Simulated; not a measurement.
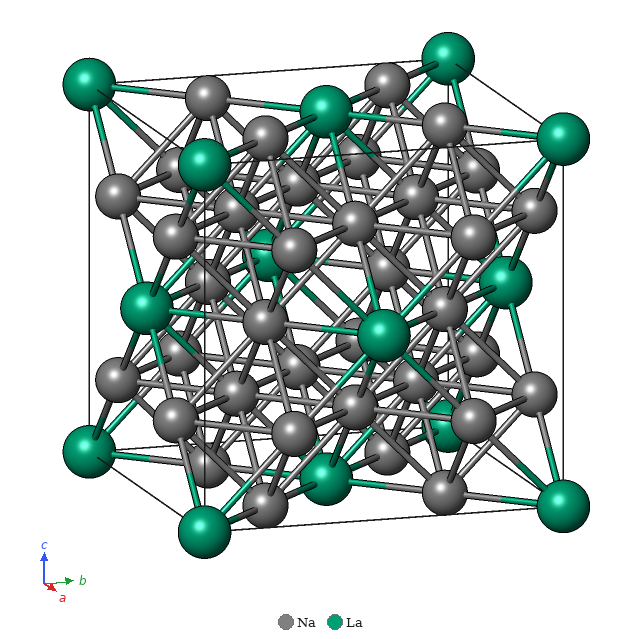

Ball-and-stick model, viewed slightly off an axis. The edges of the conventional unit cell are marked. Cell: a = 10.66 Å, b = 10.66 Å, c = 10.66 Å, α = 90.00°, β = 90.00°, γ = 90.00°.

Origin of the cell: a random cell made by a generator, so it need not be a real form of the compound. Earlier steps of the study, as a rule a relaxation of our own, may have changed the cell and positions, so they can lie some per cent off the listed ones. It went into a calculation with the program.

### Summary of the structure:

Formula: Na₆La. The structure has Fm-3m (No. 225) symmetry and a face-centred cubic lattice. Cell content 24 Na, 4 La; Z = 4. Around each Na lie eight Na and two La (about 3.8 Å to Na, 3.8 Å to La). The coordination shell of La holds twelve Na in a cuboctahedral arrangement at about 3.8 Å. The bonds build a three-dimensional framework.

Calculation details: DFT PBE, scalar-relativistic, plane waves, PAW; a kinetic-energy cutoff of 420 eV, k-points about 0.17 Å⁻¹ apart, Gaussian smearing of 0.1 eV, no spin polarisation.

### What does the calculation say: metal or gapped?

A metal: bands cross the Fermi level.

### List the Bader charges.

Na +0.39 e; La -2.32 e.

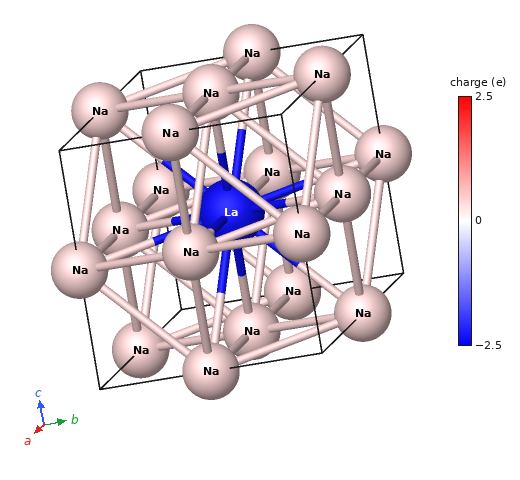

The atoms coloured by those charges. The run's cell of 7 atoms is drawn, so axes and origin can differ from the first picture.

### Are forces and stress small enough to call this relaxed?

Yes. All forces vanish to within 0.01 eV/Å. The pressure is 0.0 GPa, close to zero.

The PBE single point behind this (7 atoms in its input) took 2.7 min of wall time on one thread of Arm Neoverse N1, with a peak memory of 0.92 GiB. Launch command: `dft run input.yaml --threads 1 --pin off --max-ram 2560MiB --backend cpu --events-out ev --progress --plain --runs-dir out`. The host was shared, and the program was a development build.
